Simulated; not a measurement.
# 2H-TaSe₂ monolayer from above and from the side

2H-TaSe₂ monolayer; a = 3.395 Å in the plane. The picture shows the structure after relaxing cell and atoms with LDA.

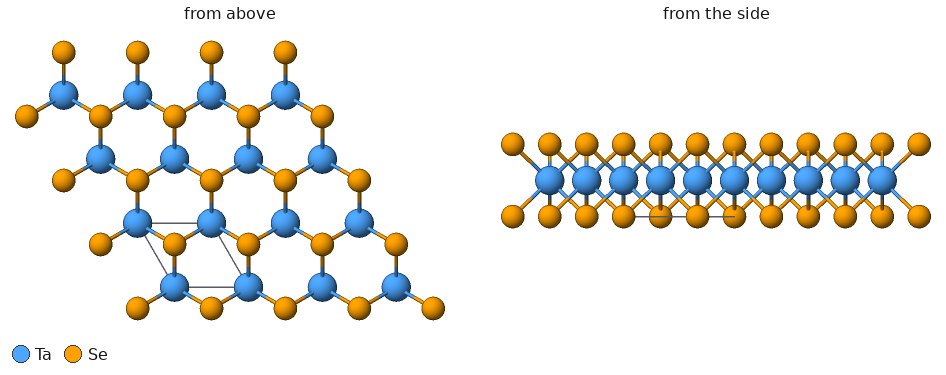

From bottom to top the planes hold Se, Ta, Se, and the layer measures 3.32 Å from the lowest to the highest nuclei. Each Ta has six Se neighbours, 2.57 Å away, at the corners of a trigonal prism. Seen from above, the lower neighbours of Ta hide right under the upper ones, as in any trigonal prism that stands upright.

Run time: 67 s on 2 threads of AMD EPYC 7R43 (Zen 3), shared host (cell relaxation, LDA, TaSe2, 3 atoms, k-mesh 12×12×1, cutoff 420 eV).
